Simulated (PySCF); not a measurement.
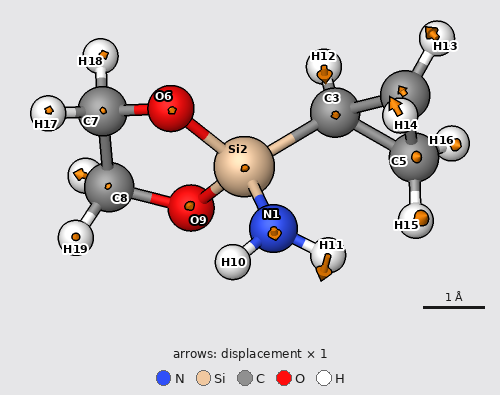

This is a relaxation of C$_{5}$H$_{11}$NO$_{2}$Si. The starting structure is drawn; orange arrows show the displacements, at their true length. The two geometries are superimposed by the best rigid fit.

A ball-and-stick model, seen from a free direction.

The start comes from GFN2-xTB.

Theory: PySCF 2.14.0, density-fitted response routines, PBE0-D3(BJ)/def2-SVP geometry optimisation, gas phase. 

Question: Describe the change and its energy.

Answer: The energy falls by 12.8 kJ/mol in 13 geometry steps. An H atom moves most after the best rigid fit: 0.57 Å. By element the largest moves are H 0.57 Å, N 0.30 Å, C 0.22 Å, O 0.18 Å, Si 0.13 Å. Near-neighbour distances that change, for instance: O–Si 1.646 → 1.682 Å, C–Si 1.870 → 1.842 Å, C–O 1.393 → 1.410 Å, C–H 1.080 → 1.093 Å. Among the angles between lasting bonds that change: Si–N–H 120.0° → 122.9°, Si–C–C 119.6° → 121.9°, N–Si–O 117.6° → 119.6°. Among other motions, torsion angles change about C–Si by about 20°.

Timing: the PBE0-D3(BJ)/def2-SVP geometry optimisation behind this (20 atoms in its input) took 11 min on one thread (processor not recorded).
